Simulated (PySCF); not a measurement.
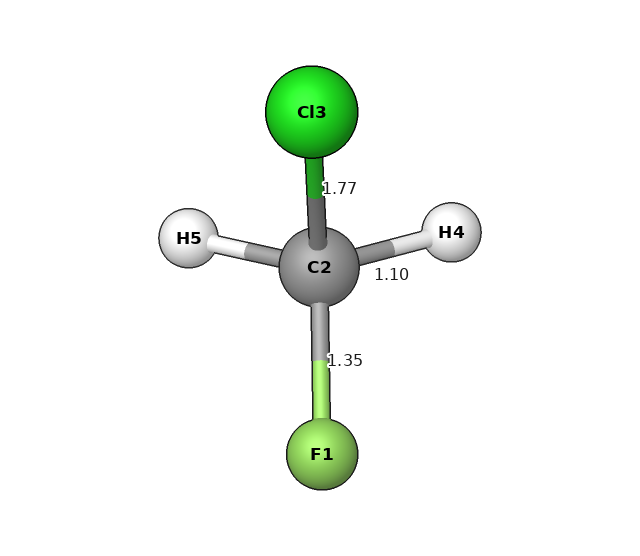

Bond lengths are marked in Å; every bond is drawn as one stick. Computed geometry: PBE0-D3(BJ)/def2-SVP optimisation. No frequency run is at hand to confirm it as a minimum.

Which of the marked bonds are single, double, triple or aromatic?

Answer. F1–C2 single; C2–Cl3 single; C2–H4 single.

Give the structure as SMILES.

Answer. FCCl

Time and hardware: the PBE0-D3(BJ)/def2-SVP geometry optimisation behind this (5 atoms in its input) needed 9.1 s of wall time on one thread (processor not recorded).
